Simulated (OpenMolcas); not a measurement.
# A workflow on C4N2 (2-butynedinitrile)

Aim: a single-point energy (HF/ANO-RCC-VDZP), then a single-point energy (CASSCF(6,6)/ANO-RCC-VDZP), then a single-point energy (CASPT2(6,6)/ANO-RCC-VDZP) of C4N2 (2-butynedinitrile). 

Program for the calculation: OpenMolcas 26.06.

### Step 1. The system as given

C4N2: 6 atoms, total charge 0, spin state singlet. SMILES: `N#CC#CC#N`. The coordinates come from a GFN2-xTB relaxation.

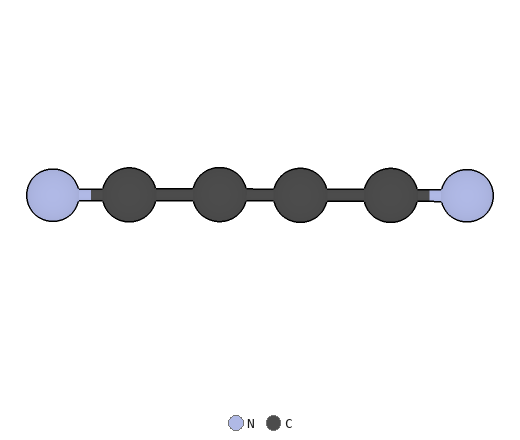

The structure, seen from a chosen angle (nitrogen light blue, carbon dark grey).

### Step 2. The energy at HF/ANO-RCC-VDZP (DKH2, RICD fitting) (run 1)

Input file step1.input:

```
* C4N2 Hartree-Fock
&GATEWAY
Coord
6
angstrom
N        0.017410      -3.015110       0.784650
C        0.011690      -1.902480       0.497960
C        0.004600      -0.587980       0.153080
C       -0.008180       0.589410      -0.147320
C       -0.011200       1.903060      -0.495720
N       -0.014320       3.013100      -0.792650
Basis
ANO-RCC-VDZP
Group
NoSym
RICD
&SEWARD
&SCF
PrOrbitals
0
```

Run with:

```sh
$ export MOLCAS_MEM=1860
$ pymolcas step1.input > step1.log
```

The log of the run:

```text
--- Start Module: gateway ---
[...]
--- Stop Module: gateway /rc=_RC_ALL_IS_WELL_ ---
--- Start Module: seward ---
[...]
      Basis functions           84
--- Stop Module: seward /rc=_RC_ALL_IS_WELL_ ---
[...]
--- Start Module: scf ---
[...]
       Convergence after  12 Iterations
[...]
::    Total SCF energy                               -260.4658544934
[...]
      Total spin, S                                     0.0000000000
[...]
      Total electronic charge=   38.000000
      Total            charge=   -0.000000
[...]
      Dipole Moment (debye):
      Origin of the operator (angstrom)=    0.0001   -0.0001   -0.0002
                   X= -5.1072E-03               Y=  3.9639E-03               Z=  1.6262E-02           Total=  1.7500E-02
      Quadrupole Moment (debye*angstrom):
[...]
--- Stop Module: scf /rc=_RC_ALL_IS_WELL_ ---
[...]
```

Wall time 5.1 s (1 thread of Arm Neoverse V1, shared host); peak memory 0.084 GiB.

### Step 3. A single-point energy at CASSCF(6,6)/ANO-RCC-VDZP (DKH2, RICD fitting) (run 2)

Input file step2.input:

```
&GATEWAY
 Coord
 6
 angstrom
 N        0.017410      -3.015110       0.784650
 C        0.011690      -1.902480       0.497960
 C        0.004600      -0.587980       0.153080
 C       -0.008180       0.589410      -0.147320
 C       -0.011200       1.903060      -0.495720
 N       -0.014320       3.013100      -0.792650
 Basis=ANO-RCC-VDZP
 Group=NoSym
 RICD

&SEWARD

&RASSCF
 FileOrb=$CurrDir/step1.ScfOrb
 Spin=1
 Nactel=6 0 0
 Inactive=16
 Ras2=6
 OrbListing=Nothing
 OrbAppear=Compact
```

Run with:

```sh
$ export MOLCAS_MEM=1860
$ pymolcas step2.input > step2.log
```

The log of the run:

```text
--- Start Module: gateway ---
[...]
--- Stop Module: gateway /rc=_RC_ALL_IS_WELL_ ---
--- Start Module: seward ---
[...]
      Basis functions           84
--- Stop Module: seward /rc=_RC_ALL_IS_WELL_ ---
[...]
--- Start Module: rasscf ---
[...]
      Number of active orbitals                  6
[...]
      Spin quantum number                      0.0
[...]
      Active orbitals                            6
[...]
      Number of CSFs                           175
[...]
      Number of root(s) required                 1
[...]
      Convergence after 22 iterations
[...]
      printout of CI-coefficients larger than  0.05 for root  1
      energy=    -260.545779
      conf/sym  111111     Coeff  Weight
             1  222000  -0.95164 0.90562
            13  220020   0.17487 0.03058
            29  202200   0.10531 0.01109
            34  202002   0.07915 0.00627
            38  ud2u0d  -0.17146 0.02940
            41  022200   0.09072 0.00823
[...]
      Natural orbitals and occupation numbers for root  1
      sym 1:   1.939076   1.931569   1.934384   0.072474   0.065616   0.056880
      ************************************************************************************************************************
      *                                                    Final results                                                     *
[...]
::    RASSCF root number  1 Total energy:   -260.54577878
[...]
      Total electronic charge=   38.000000
      Total            charge=   -0.000000
[...]
      Dipole Moment (debye):
      Origin of the operator (angstrom)=    0.0001   -0.0001   -0.0002
                   X= -4.5798E-03               Y=  3.7972E-03               Z=  1.5345E-02           Total=  1.6458E-02
      Quadrupole Moment (debye*angstrom):
[...]
--- Stop Module: rasscf /rc=_RC_ALL_IS_WELL_ ---
[...]
```

Run time: 8.4 s. Hardware: 1 thread of Arm Neoverse V1, shared host; peak memory 0.084 GiB.

### Step 4. A single-point energy at CASPT2(6,6)/ANO-RCC-VDZP (DKH2, RICD fitting, ipea shift 0.25 Eh, pt2 variant SS) (run 3)

Input file step3.inp:

```
&gateway
 coord
 6
 angstrom
 N        0.017410      -3.015110       0.784650
 C        0.011690      -1.902480       0.497960
 C        0.004600      -0.587980       0.153080
 C       -0.008180       0.589410      -0.147320
 C       -0.011200       1.903060      -0.495720
 N       -0.014320       3.013100      -0.792650
 basis = ANO-RCC-VDZP
 group = NoSym
 ricd

&seward

&rasscf
 fileorb = $CurrDir/step2.RasOrb
 spin = 1
 nactel = 6 0 0
 inactive = 16
 ras2 = 6
 orblisting = Nothing
 orbappear = Compact

&caspt2
 imaginary = 0.2
```

Run with:

```sh
$ export MOLCAS_MEM=1860
$ pymolcas step3.inp > step3.log
```

The log of the run:

```text
--- Start Module: gateway ---
[...]
--- Stop Module: gateway /rc=_RC_ALL_IS_WELL_ ---
[...]
      Basis functions           84
[...]
--- Start Module: rasscf ---
[...]
      Number of active orbitals                  6
[...]
      Spin quantum number                      0.0
[...]
      Active orbitals                            6
[...]
      Number of CSFs                           175
[...]
      Number of root(s) required                 1
[...]
      Convergence after  4 iterations
[...]
      printout of CI-coefficients larger than  0.05 for root  1
      energy=    -260.545779
      conf/sym  111111     Coeff  Weight
             1  222000  -0.95164 0.90562
            13  220020   0.17487 0.03058
            29  202200   0.10531 0.01109
            34  202002   0.07915 0.00627
            38  ud2u0d  -0.17146 0.02940
            41  022200   0.09072 0.00823
[...]
      Natural orbitals and occupation numbers for root  1
      sym 1:   1.939077   1.931568   1.934387   0.072475   0.065613   0.056880
      ************************************************************************************************************************
      *                                                    Final results                                                     *
[...]
::    RASSCF root number  1 Total energy:   -260.54577879
[...]
      Total electronic charge=   38.000000
      Total            charge=   -0.000000
[...]
      Dipole Moment (debye):
      Origin of the operator (angstrom)=    0.0001   -0.0001   -0.0002
                   X= -4.5714E-03               Y=  3.7840E-03               Z=  1.5340E-02           Total=  1.6448E-02
      Quadrupole Moment (debye*angstrom):
[...]
--- Stop Module: rasscf /rc=_RC_ALL_IS_WELL_ ---
[...]
--- Start Module: caspt2 ---
[...]
      E2 (Variational):          -0.7346711769
      Total energy:            -261.2804499649
[...]
      Reference weight:           0.78236
[...]
::    CASPT2 Root  1     Total energy:   -261.28044996
[...]
--- Stop Module: caspt2 /rc=_RC_ALL_IS_WELL_ ---
[...]
```

Wall time 6.9 s (1 thread of Arm Neoverse V1, shared host); peak memory 0.084 GiB.

### Step 5. Results

| quantity | value |
| --- | --- |
| run 1, HF/ANO-RCC-VDZP: total energy | -260.46585 Eh |
| run 1, HF/ANO-RCC-VDZP: dipole moment | 0.02 D |
| run 1, HF/ANO-RCC-VDZP: HOMO energy | -11.99 eV |
| run 1, HF/ANO-RCC-VDZP: LUMO energy | 0.59 eV |
| run 1, HF/ANO-RCC-VDZP: HOMO–LUMO gap | 12.58 eV |
| run 2, CASSCF(6,6)/ANO-RCC-VDZP: total energy | -260.54578 Eh |
| run 2, CASSCF(6,6)/ANO-RCC-VDZP: dipole moment (CASSCF density) | 0.02 D |
| run 3, CASPT2(6,6)/ANO-RCC-VDZP: total energy | -261.28045 Eh |
| run 3, CASPT2(6,6)/ANO-RCC-VDZP: dipole moment (CASSCF density) | 0.02 D |

What this shows: Mulliken charges (run 1, HF/ANO-RCC-VDZP) run from -0.06 on N6 to +0.09 on C3. Mulliken charges (run 3, CASPT2(6,6)/ANO-RCC-VDZP) of the CASSCF density run from -0.06 on N6 to +0.09 on C3; they depend strongly on the basis.
